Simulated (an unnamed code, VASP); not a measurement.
# Cross-check of BaSrTi2O6 (BaTiO3/SrTiO3 (001), perovskite) between VASP and the unnamed code

One calculation is typed for both programs; each brings its own data sets and cutoff. How far apart do they land? The structure shown is the end of the VASP relaxation below.

Method: plane waves, with VASP 6.6.1 beside it; single point at LDA, in the unnamed code.

### 1. Set-up

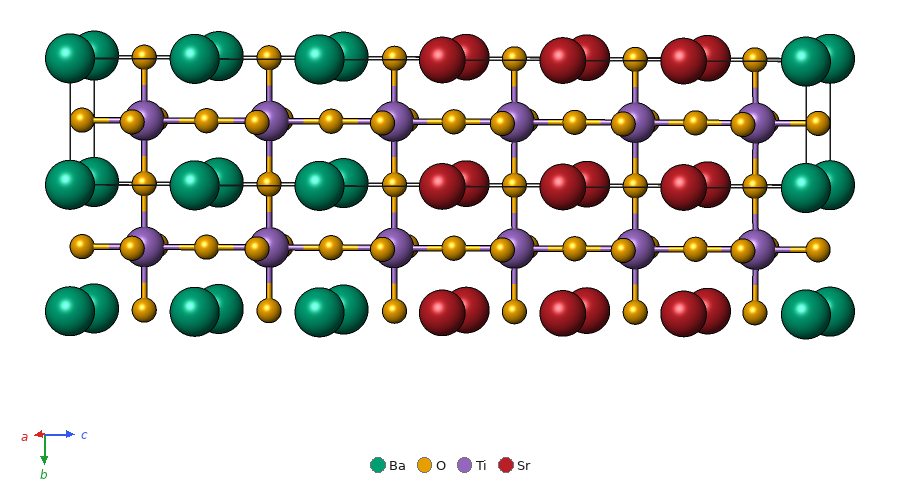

The starting structure, seen from the side, with the c axis across the page (barium teal, oxygen orange, titanium purple, strontium red). 1×2×1 cells are drawn. Some periodic images of atoms are drawn too.

The cell holds 30 atoms: 3 Ba, 18 O, 6 Ti and 3 Sr. Its edges and angles: a = 3.939 Å, b = 3.939 Å, c = 23.349 Å, α = 90.0°, β = 90.0°, γ = 90.0°. It derives from BaTiO3. As first built, before any earlier steps moved the atoms: superlattice of 15 atoms of BaTiO3 and 15 of SrTiO3 on the BaTiO3 lattice. The structure's axis is c.

### 2. VASP: relaxation, LDA

This run makes the geometry at which the two programs are then compared.

Lines of VASP's logs that name or quote its potential files are left out.

Input file INCAR:

```
SYSTEM = BaSrTi2O6
PREC = Normal
ENCUT = 520
EDIFF = 1E-05
NELM = 120
ISMEAR = 0
SIGMA = 0.05
LREAL = Auto
ALGO = Fast
GGA = CA
NBANDS = 144
LASPH = .TRUE.
LORBIT = 11
LWAVE = .FALSE.
LCHARG = .FALSE.
KPAR = 4
IBRION = 2
NSW = 60
ISIF = 2
EDIFFG = -0.03
POTIM = 0.4
MAXMIX = 40
ISYM = 2
```

Input file POSCAR:

```
BaSrTi2O6
1.0
    3.9393525210      0.0000000000      0.0000000000
    0.0000000000      3.9393525210      0.0000000000
    0.0000000000      0.0000000000     23.3487188040
Ba O Ti Sr
3 18 6 3
Direct
    0.0000000000      0.0000000000      0.0000000000
    0.0000000000      0.0000000000      0.1687181450
    0.0000000000      0.0000000000      0.3374362900
    0.5000000000      0.5000000000      0.0000000000
    0.5000000000      0.0000000000      0.0843590720
    0.0000000000      0.5000000000      0.0843590720
    0.5000000000      0.5000000000      0.1687181450
    0.5000000000      0.0000000000      0.2530772170
    0.0000000000      0.5000000000      0.2530772170
    0.5000000000      0.5000000000      0.3374362900
    0.5000000000      0.0000000000      0.4217953620
    0.0000000000      0.5000000000      0.4217953620
    0.5000000000      0.5000000000      0.5064359810
    0.5000000000      0.0000000000      0.5882206610
    0.0000000000      0.5000000000      0.5882206610
    0.5000000000      0.5000000000      0.6700053410
    0.5000000000      0.0000000000      0.7517900210
    0.0000000000      0.5000000000      0.7517900210
    0.5000000000      0.5000000000      0.8335747010
    0.5000000000      0.0000000000      0.9153593820
    0.0000000000      0.5000000000      0.9153593820
    0.5000000000      0.5000000000      0.0843590720
    0.5000000000      0.5000000000      0.2530772170
    0.5000000000      0.5000000000      0.4217953620
    0.5000000000      0.5000000000      0.5882206610
    0.5000000000      0.5000000000      0.7517900210
    0.5000000000      0.5000000000      0.9153593820
    0.0000000000      0.0000000000      0.5064359810
    0.0000000000      0.0000000000      0.6700053410
    0.0000000000      0.0000000000      0.8335747010
```

Input file KPOINTS:

```
Automatic mesh
0
Gamma
6 6 1
0 0 0
```

PAW data sets: Ba_sv_GW, O, Ti_sv and Sr_sv (LDA family, release 64).

The run is started by

```
mpirun -np 4 vasp_std
```

Numbers of over 12 decimals in the logs are rounded to 6 here.

What it wrote:

```text
[banner, memory and clock lines left out]
running    4 mpi-ranks, on    1 nodes
 distrk:  each k-point on    1 cores,    4 groups
 distr:  one band on    1 cores,    1 groups

 POSCAR found type information on POSCAR BaO TiSr
 POSCAR found :  4 types and      30 ions
 LDA part: xc-table for (Slater(with rela. corr.)+CA(PZ))
 , standard interpolation
 POSCAR, INCAR and KPOINTS ok, starting setup
 FFT: planning ... GRIDC
 FFT: planning ... GRID_SOFT
 FFT: planning ... GRID
 WAVECAR not read
 entering main loop
       N       E                     dE             d eps       ncg     rms          rms(c)
DAV:   1     0.392935096303E+04    0.39294E+04   -0.10782E+05  2880   0.185E+03
DAV:   2     0.521339092445E+03   -0.34080E+04   -0.31927E+04  3072   0.580E+02
DAV:   3    -0.262466363620E+03   -0.78381E+03   -0.76313E+03  3832   0.251E+02
DAV:   4    -0.333261273724E+03   -0.70795E+02   -0.70422E+02  4704   0.855E+01
DAV:   5    -0.337846783868E+03   -0.45855E+01   -0.45820E+01  5456   0.204E+01    0.669E+01
RMM:   6    -0.273403204247E+03    0.64444E+02   -0.34419E+02  3971   0.487E+01    0.301E+01
RMM:   7    -0.273325667701E+03    0.77537E-01   -0.35447E+01  4463   0.196E+01    0.289E+01
RMM:   8    -0.273462710236E+03   -0.13704E+00   -0.12395E+01  4698   0.857E+00    0.196E+01
RMM:   9    -0.273694642022E+03   -0.23193E+00   -0.34648E+00  4595   0.607E+00    0.838E+00
RMM:  10    -0.273769158527E+03   -0.74517E-01   -0.26792E+00  4748   0.405E+00    0.441E+00
RMM:  11    -0.273829328493E+03   -0.60170E-01   -0.11871E+00  4745   0.312E+00    0.168E+00
RMM:  12    -0.273914467513E+03   -0.85139E-01   -0.10299E+00  4699   0.252E+00    0.214E+00
RMM:  13    -0.273949714564E+03   -0.35247E-01   -0.63127E-01  4929   0.186E+00    0.838E-01
RMM:  14    -0.273996348904E+03   -0.46634E-01   -0.55201E-01  5070   0.145E+00    0.101E+00
[...]
RMM:  41    -0.274066623190E+03    0.19371E-02    0.10520E-02  3126   0.226E-01    0.330E-01
RMM:  42    -0.274065144347E+03    0.14788E-02    0.56272E-03  2982   0.222E-01    0.327E-01
RMM:  43    -0.274063078304E+03    0.20660E-02    0.10686E-02  3434   0.236E-01    0.267E-01
RMM:  44    -0.274061531158E+03    0.15471E-02    0.54713E-03  3085   0.229E-01    0.234E-01
RMM:  45    -0.274059445054E+03    0.20861E-02    0.10754E-02  2834   0.222E-01    0.226E-01
RMM:  46    -0.274057867874E+03    0.15772E-02    0.51160E-03  3022   0.224E-01    0.201E-01
RMM:  47    -0.274055744247E+03    0.21236E-02    0.10437E-02  2652   0.218E-01    0.203E-01
RMM:  48    -0.274054157092E+03    0.15872E-02    0.44384E-03  2892   0.219E-01    0.187E-01
[...]
RMM:   6    -0.274168226985E+03   -0.53809E-04   -0.75635E-04  4098   0.632E-02    0.187E-01
RMM:   7    -0.274168260152E+03   -0.33167E-04   -0.46289E-04  3551   0.502E-02    0.208E-01
RMM:   8    -0.274168281149E+03   -0.20997E-04   -0.29425E-04  3288   0.405E-02    0.202E-01
RMM:   9    -0.274168296312E+03   -0.15164E-04   -0.20180E-04  3143   0.335E-02    0.187E-01
RMM:  10    -0.274168305643E+03   -0.93303E-05   -0.13770E-04  3051   0.281E-02    0.170E-01
RMM:  11    -0.274168313813E+03   -0.81701E-05   -0.98269E-05  2888   0.243E-02
   8 F= -.27416831E+03 E0= -.27416831E+03  d E =-.220345E-02
[... from here on, the cycles between the ionic steps are left out ...]
   9 F= -.27416835E+03 E0= -.27416835E+03  d E =-.223465E-02
[...]
WARNING in EDDRMM: call to ZHEGV failed, returncode =   6  3    100
  10 F= -.27416933E+03 E0= -.27416933E+03  d E =-.988665E-03
  11 F= -.27416950E+03 E0= -.27416950E+03  d E =-.115681E-02
  12 F= -.27417032E+03 E0= -.27417032E+03  d E =-.819023E-03
[...]
WARNING in EDDRMM: call to ZHEGV failed, returncode =   8  4     50
  13 F= -.27417072E+03 E0= -.27417072E+03  d E =-.121546E-02
[...]
WARNING in EDDRMM: call to ZHEGV failed, returncode =   8  4     52
  14 F= -.27417151E+03 E0= -.27417151E+03  d E =-.789372E-03
[...]
WARNING in EDDRMM: call to ZHEGV failed, returncode =   6  3     45
  15 F= -.27417156E+03 E0= -.27417156E+03  d E =-.847576E-03
 curvature:  -1.39 expect dE=-0.115E-02 dE for cont linesearch -0.154E-05
 trial: gam= 0.61536 g(F)=  0.826E-03 g(S)=  0.000E+00 ort =-0.634E-04 (trialstep = 0.895E+00)
 search vector abs. value=  0.213E-02
 bond charge predicted
       N       E                     dE             d eps       ncg     rms          rms(c)
DAV:   1    -0.274170026421E+03    0.15376E-02   -0.26989E-01  3216   0.245E+00    0.877E-01
RMM:   2    -0.274171634448E+03   -0.16080E-02   -0.17817E-02  4276   0.545E-01    0.852E-01
RMM:   3    -0.274171898048E+03   -0.26360E-03   -0.35220E-03  4445   0.180E-01    0.583E-01
RMM:   4    -0.274171934277E+03   -0.36229E-04   -0.84001E-04  4428   0.787E-02    0.402E-01
RMM:   5    -0.274171950161E+03   -0.15884E-04   -0.36035E-04  3904   0.482E-02    0.348E-01
RMM:   6    -0.274171950695E+03   -0.53444E-06   -0.20442E-04  3538   0.366E-02    0.297E-01
RMM:   7    -0.274171952876E+03   -0.21802E-05   -0.13904E-04  3086   0.288E-02    0.203E-01
RMM:   8    -0.274171958666E+03   -0.57900E-05   -0.79582E-05  2774   0.236E-02
  16 F= -.27417196E+03 E0= -.27417196E+03  d E =-.393810E-03
 trial-energy change:   -0.000394  1 .order   -0.000364   -0.000705   -0.000024
 step:   0.9266(harm=  0.9266)  dis= 0.00274  next Energy=  -274.171930 (dE=-0.365E-03)
 reached required accuracy - stopping structural energy minimisation
```

From OUTCAR (step 2):

```text
ion  position               nearest neighbor table
   1  0.000  0.000  0.000-  30 3.89
   2  0.000  0.000  0.169-
   3  0.000  0.000  0.337-  28 3.95
   4  0.500  0.500  0.000-  22 1.97  27 1.98
   5  0.500  0.000  0.084-  22 1.97  22 1.97
   6  0.000  0.500  0.084-  22 1.97  22 1.97
   7  0.500  0.500  0.169-  23 1.97  22 1.97
   8  0.500  0.000  0.253-  23 1.97  23 1.97
   9  0.000  0.500  0.253-  23 1.97  23 1.97
  10  0.500  0.500  0.337-  24 1.97  23 1.97
  11  0.500  0.000  0.422-  24 1.97  24 1.97  28 2.79  28 2.79
  12  0.000  0.500  0.422-  24 1.97  24 1.97  28 2.79  28 2.79
  13  0.500  0.500  0.506-  25 1.91  24 1.98  28 2.79  28 2.79  28 2.79  28 2.79
  14  0.500  0.000  0.588-  25 1.97  25 1.97  29 2.74  28 2.74  28 2.74  29 2.74
  15  0.000  0.500  0.588-  25 1.97  25 1.97  29 2.74  28 2.74  29 2.74  28 2.74
  16  0.500  0.500  0.670-  25 1.91  26 1.91  29 2.79  29 2.79  29 2.79  29 2.79
  17  0.500  0.000  0.752-  26 1.97  26 1.97  29 2.74  29 2.74  30 2.74  30 2.74
  18  0.000  0.500  0.752-  26 1.97  26 1.97  29 2.74  29 2.74  30 2.74  30 2.74
  19  0.500  0.500  0.834-  26 1.91  27 1.91  30 2.79  30 2.79  30 2.79  30 2.79
  20  0.500  0.000  0.915-  27 1.97  27 1.97  30 2.74  30 2.74
  21  0.000  0.500  0.915-  27 1.97  27 1.97  30 2.74  30 2.74
  22  0.500  0.500  0.084-   4 1.97   5 1.97   6 1.97   5 1.97   6 1.97   7 1.97
  23  0.500  0.500  0.253-   7 1.97   8 1.97   9 1.97   8 1.97   9 1.97  10 1.97
  24  0.500  0.500  0.422-  10 1.97  11 1.97  12 1.97  11 1.97  12 1.97  13 1.98  28 3.42  28 3.42
                            28 3.42  28 3.42
  25  0.500  0.500  0.588-  13 1.91  16 1.91  15 1.97  14 1.97  14 1.97  15 1.97  28 3.38  28 3.38
                            29 3.38  29 3.38  28 3.38  29 3.38  28 3.38  29 3.38
  26  0.500  0.500  0.752-  16 1.91  19 1.91  18 1.97  17 1.97  17 1.97  18 1.97  29 3.38  29 3.38
                            29 3.38  29 3.38  30 3.38  30 3.38  30 3.38  30 3.38
  27  0.500  0.500  0.915-  19 1.91  20 1.97  21 1.97  20 1.97  21 1.97   4 1.98  30 3.38  30 3.38
                            30 3.38  30 3.38
  28  0.000  0.000  0.506-  14 2.74  15 2.74  15 2.74  14 2.74  13 2.79  13 2.79  13 2.79  13 2.79
                            11 2.79  12 2.79  12 2.79  11 2.79  25 3.38  25 3.38  25 3.38  25 3.38
  29  0.000  0.000  0.670-  14 2.74  15 2.74  17 2.74  18 2.74  15 2.74  18 2.74  14 2.74  17 2.74
                            16 2.79  16 2.79  16 2.79  16 2.79  26 3.38  25 3.38  25 3.38  25 3.38
  30  0.000  0.000  0.834-  17 2.74  18 2.74  18 2.74  17 2.74  20 2.74  21 2.74  21 2.74  20 2.74
                            19 2.79  19 2.79  19 2.79  19 2.79  26 3.38  26 3.38  26 3.38  26 3.38

  LATTYP: Found a simple tetragonal cell.
 ALAT       =     3.9393525210
 C/A-ratio  =     5.9270447820

 Subroutine GETGRP returns: Found  8 space group operations
 (whereof  8 operations were pure point group operations)

The static configuration has the point symmetry C_4v.

 Found     10 irreducible k-points:

   k-points           NKPTS =     10   k-points in BZ     NKDIM =     10   number of bands    NBANDS=    144

   dimension x,y,z NGX =    24 NGY =   24 NGZ =  140
   dimension x,y,z NGXF=    48 NGYF=   48 NGZF=  280

   ENCUT  =  520.0 eV  38.22 Ry    6.18 a.u.   7.32  7.32 43.41*2*pi/ulx,y,z

   NELECT =     240.0000    total number of electrons

 k-points in reciprocal lattice and weights: Automatic mesh
   0.00000000  0.00000000  0.00000000       0.028
   0.16666667  0.00000000  0.00000000       0.111
   0.33333333  0.00000000  0.00000000       0.111
   0.50000000  0.00000000  0.00000000       0.056
   0.16666667  0.16666667  0.00000000       0.111
   0.33333333  0.16666667  0.00000000       0.222
   0.50000000  0.16666667  0.00000000       0.111
   0.33333333  0.33333333  0.00000000       0.111
   0.50000000  0.33333333  0.00000000       0.111
   0.50000000  0.50000000  0.00000000       0.028

 average (electrostatic) potential at core
       1 -69.2058       2 -69.1788       3 -69.2260       4 -69.6840       5 -69.7164
       6 -69.7164       7 -69.6954       8 -69.7219       9 -69.7219      10 -69.7006
      11 -69.7204      12 -69.7204      13 -69.8685      14 -69.7174      15 -69.7174
      16 -69.8501      17 -69.6974      18 -69.6974      19 -69.8456      20 -69.7059
      21 -69.7059      22 -75.7580      23 -75.7690      24 -75.7315      25 -75.6803
      26 -75.6639      27 -75.7106      28 -33.4320      29 -33.4817      30 -33.4006

 E-fermi :   4.9817

 k-point     1 :       0.0000    0.0000    0.0000
  band No.  band energies     occupation
    ...
    116       4.3198      2.00000
    117       4.3198      2.00000
    118       4.5127      2.00000
    119       4.5208      2.00000
    120       4.5208      2.00000
    121       6.4522      0.00000
    122       6.4857      0.00000
    123       6.4857      0.00000
    124       6.4995      0.00000
    125       6.5134      0.00000
    ...

 k-point     2 :       0.1667    0.0000    0.0000
  band No.  band energies     occupation
    ...
    116       4.0773      2.00000
    117       4.1095      2.00000
    118       4.1342      2.00000
    119       4.3322      2.00000
    120       4.3510      2.00000
    121       6.5226      0.00000
    122       7.0056      0.00000
    123       7.0181      0.00000
    124       7.0480      0.00000
    125       7.0532      0.00000
    ...

 k-point     3 :       0.3333    0.0000    0.0000
  band No.  band energies     occupation
    ...
    116       4.1007      2.00000
    117       4.1101      2.00000
    118       4.3242      2.00000
    119       4.3268      2.00000
    120       4.4216      2.00000
    121       6.6001      0.00000
    122       7.1603      0.00000
    123       7.1650      0.00000
    124       7.9473      0.00000
    125       7.9603      0.00000
    ...

  Total       -9.5841276     -9.5841276     -2.8939493      0.0000000      0.0000000     -0.0000000
  in kB      -42.3789725    -42.3789725    -12.7964280      0.0000000      0.0000000     -0.0000000
  external PRESSURE =     -32.5181244 kB  Pullay stress =       0.0000000 kB

  energy-cutoff  :      520.00
  volume of cell :      362.34
      direct lattice vectors                 reciprocal lattice vectors
     3.939352521  0.000000000  0.000000000     0.253848823  0.000000000  0.000000000
     0.000000000  3.939352521  0.000000000     0.000000000  0.253848823  0.000000000
     0.000000000  0.000000000 23.348718804     0.000000000  0.000000000  0.042828902

 POSITION                                       TOTAL-FORCE (eV/Angst)
 -----------------------------------------------------------------------------------
      0.00000      0.00000     23.34125        -0.000000     -0.000000      0.003112
      3.93935      0.00000      3.94733        -0.000000     -0.000000      0.015340
      0.00000      0.00000      7.90904        -0.000000     -0.000000     -0.014125
      1.96968      1.96968     23.34536         0.000000     -0.000000     -0.013531
      1.96968      0.00000      1.96578        -0.000000     -0.000000      0.013285
      0.00000      1.96968      1.96578        -0.000000      0.000000      0.013285
      1.96968      1.96968      3.94547        -0.000000     -0.000000     -0.011787
      1.96968      0.00000      5.92552        -0.000000      0.000000      0.003092
      0.00000      1.96968      5.92552        -0.000000     -0.000000      0.003092
      1.96968      1.96968      7.89774        -0.000000     -0.000000      0.012331
      1.96968      3.93935      9.90679        -0.000000     -0.000000      0.002466
      3.93935      1.96968      9.90679        -0.000000     -0.000000      0.002466
      1.96968      1.96968     11.79211        -0.000000     -0.000000     -0.008527
      1.96968      3.93935     13.70999        -0.000000     -0.000000      0.006883
      3.93935      1.96968     13.70999        -0.000000     -0.000000      0.006883
      1.96968      1.96968     15.62474        -0.000000     -0.000000      0.007883
      1.96968      3.93935     17.54434        -0.000000     -0.000000     -0.011501
      3.93935      1.96968     17.54434        -0.000000     -0.000000     -0.011501
      1.96968      1.96968     19.45778        -0.000000     -0.000000     -0.002275
      1.96968      0.00000     21.33971        -0.000000     -0.000000     -0.011488
      3.93935      1.96968     21.33971        -0.000000      0.000000     -0.011488
      1.96968      1.96968      1.97501        -0.000000      0.000000      0.000717
      1.96968      1.96968      5.93015        -0.000000     -0.000000      0.000366
      1.96968      1.96968      9.88523         0.000000      0.000000      0.008549
      1.96968      1.96968     13.71311         0.000000     -0.000000     -0.003111
      1.96968      1.96968     17.54605        -0.000000     -0.000000      0.012152
      1.96968      1.96968     21.37138         0.000000      0.000000     -0.009311
      0.00000      3.93935     11.80272        -0.000000     -0.000000     -0.015491
      0.00000      3.93935     15.62837         0.000000     -0.000000      0.024351
      0.00000      3.93935     19.46032        -0.000000     -0.000000     -0.012118
 -----------------------------------------------------------------------------------
    total drift:                                0.000000     -0.000000      0.051494

  FREE ENERGIE OF THE ION-ELECTRON SYSTEM (eV)
  ---------------------------------------------------
  free  energy   TOTEN  =      -274.1719586656 eV

  energy  without entropy=     -274.1719586656  energy(sigma->0) =     -274.17195867

 reached required accuracy - stopping structural energy minimisation

 total charge
# of ion       s       p       d       f       tot
--------------------------------------------------
    1        2.489   5.723   0.345   0.089   8.646
    2        2.490   5.724   0.346   0.089   8.650
    3        2.488   5.722   0.344   0.088   8.643
    4        1.554   3.463   0.000   0.000   5.017
    5        1.554   3.464   0.000   0.000   5.018
    6        1.554   3.464   0.000   0.000   5.018
    7        1.554   3.462   0.000   0.000   5.015
    8        1.554   3.463   0.000   0.000   5.017
    9        1.554   3.463   0.000   0.000   5.017
   10        1.554   3.463   0.000   0.000   5.016
   11        1.552   3.463   0.000   0.000   5.016
   12        1.552   3.463   0.000   0.000   5.016
   13        1.557   3.479   0.000   0.000   5.036
   14        1.551   3.464   0.000   0.000   5.014
   15        1.551   3.464   0.000   0.000   5.014
   16        1.556   3.480   0.000   0.000   5.036
   17        1.551   3.463   0.000   0.000   5.014
   18        1.551   3.463   0.000   0.000   5.014
   19        1.557   3.480   0.000   0.000   5.037
   20        1.553   3.464   0.000   0.000   5.017
   21        1.553   3.464   0.000   0.000   5.017
   22        2.226   6.307   1.770   0.000  10.303
   23        2.225   6.307   1.769   0.000  10.301
   24        2.230   6.318   1.780   0.000  10.329
   25        2.235   6.330   1.791   0.000  10.356
   26        2.235   6.330   1.791   0.000  10.355
   27        2.231   6.319   1.782   0.000  10.331
   28        1.998   5.784   0.211   0.000   7.993
   29        1.998   5.782   0.209   0.000   7.989
   30        1.998   5.784   0.212   0.000   7.994
--------------------------------------------------
tot         54.806 134.817  12.350   0.266 202.239

[... 3 further parts left out ...]
```

(Part 1 of 2 ends here.)

[Lines on the potential files, build, host, timing and source positions are cut from VASP's logs without a mark.]

[Logs are printed without paths, hosts, clocks, repeated set-up lines and the standing remarks that a program may print on its own settings, such as how far it seeks lower states.]

[Hosts, paths, dates, database ids (printed as entryN), source tags and the programs' standing remarks are cut or masked in the printed files.]
